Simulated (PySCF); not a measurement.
C₆H₇N, SMILES `Nc1ccccc1`.

Computed with PySCF, PBE0/def2-SVPD, geometry: GFN2-xTB. No frequency check shows the geometry to be a minimum.

The calculation's input:

```python
import numpy as np
from pyscf import gto, scf, dft
from pyscf.scf import atom_ks, atom_hf
from scipy.linalg import block_diag

def solve(mol, dm0=None, hcore=None):
    mf = (dft.UKS if mol.spin else dft.RKS)(mol, xc='pbe0')
    mf.grids.level = 3
    mf = mf.density_fit(auxbasis='def2-universal-jkfit')
    mf.conv_tol, mf.max_cycle = 1e-8, 80
    if hcore is not None:
        mf.get_hcore = lambda *args: hcore
    mf.kernel(dm0)
    if not mf.converged:
        mf = mf.newton().run(mf.mo_coeff, mf.mo_occ, max_cycle=30)
    assert mf.converged, 'SCF not converged'
    return mf

mol = gto.M(atom='''
N     -2.30940    -0.00006     0.07223
C     -0.92974     0.00015    -0.00083
C     -0.21915    -1.20043    -0.00211
C      1.16165    -1.19582    -0.00132
C      1.86065    -0.00007    -0.00128
C      1.16178     1.19573    -0.00131
C     -0.21902     1.20049    -0.00211
H     -2.77093    -0.84666    -0.21804
H     -2.77084     0.84700    -0.21803
H     -0.76207    -2.13544    -0.00247
H      1.69704    -2.13440    -0.00394
H      2.94016    -0.00012    -0.00294
H      1.69727     2.13424    -0.00393
H     -0.76183     2.13556    -0.00246
''', basis='def2-svpd', charge=0, spin=0, verbose=4)
mf = solve(mol)
mf.analyze()
# spherically averaged free atoms, for the promolecule
atm = atom_ks.get_atm_nrks(mol, xc='pbe0')
pro = block_diag(*[(atm[a[0]][2] * atm[a[0]][3]) @ atm[a[0]][2].T for a in mol._atom])
np.savez('result.npz', e=mf.e_tot, c=mf.mo_coeff, occ=mf.mo_occ, eps=mf.mo_energy, pro=pro, dip=mf.dip_moment(verbose=0), s2=mf.spin_square()[0])
```

Command:

```sh
OMP_NUM_THREADS=1 python input.py
```

The run took 16 s on 1 thread of Intel(R) Xeon(R) 6975P-C (Granite Rapids), with other jobs on the host, peak memory 0.75 GiB.

Partitions, critical points and surface values were worked out afterwards from this run's density.

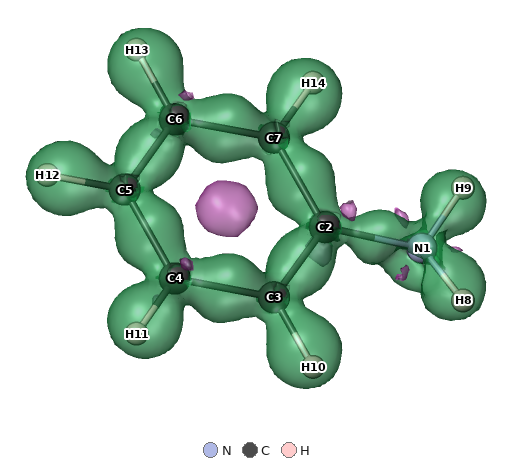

Deformation density (molecule less spherical, spin-averaged free atoms at the same positions), surfaces at ±0.15 e/Å³; green: gain, purple: loss.

How much density has each bond gained at its critical point, relative to the free atoms?

Answer. N1–H8 and N1–H9: +0.84 e/Å³ at the bond critical point (bond length 1.01 Å). C6–H13 and C4–H11: +0.72 e/Å³ at the bond critical point (bond length 1.08 Å). C5–H12: +0.71 e/Å³ at the bond critical point (bond length 1.08 Å). C3–H10 and C7–H14: +0.70 e/Å³ at the bond critical point (bond length 1.08 Å). C3–C4 and C6–C7: +0.62 e/Å³ at the bond critical point (bond length 1.38 Å). C5–C6 and C4–C5: +0.62 e/Å³ at the bond critical point (bond length 1.39 Å). C2–C7 and C2–C3: +0.62 e/Å³ at the bond critical point (bond length 1.40 Å). N1–C2: +0.38 e/Å³ at the bond critical point (bond length 1.38 Å). In all, 3.2 electrons gather in the regions of gain relative to the promolecule.

Where do the Hirshfeld charges lie?

Answer. The highest Hirshfeld charge is on H8 and H9 (+0.12 e), the lowest on N1 (−0.18 e).
